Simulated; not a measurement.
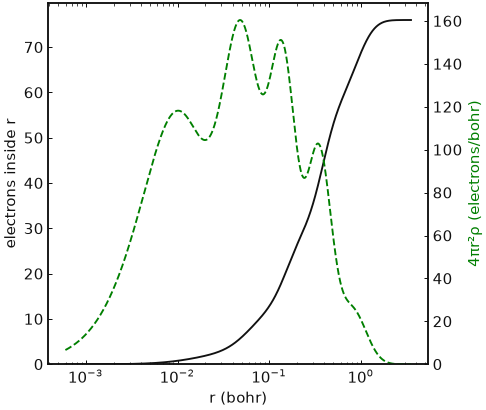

Po⁸⁺ (Z = 84, 76 electrons); electrons: [Xe] 4f14 5d8 (high spin). Method: scalar-relativistic Kohn-Sham, LDA (Slater exchange, Perdew-Wang correlation), spin-polarised, spherical densities, point nucleus; computed with the in-house radial solver.

The plot shows the number of electrons inside radius r (solid) and the radial density 4πr²ρ (dashed).

Read the plot.

The count levels off at 76 electrons. Half of them lie within 0.325 bohr, 90 % within 0.982 bohr and 99 % within 1.64 bohr. The radial density has minima at 0.0199, 0.0852 and 0.241 bohr, where the count stands at 1.9, 10.9 and 30.1; these part the shells that the density resolves.

The run behind this took 0.32 s on one thread (processor not recorded).
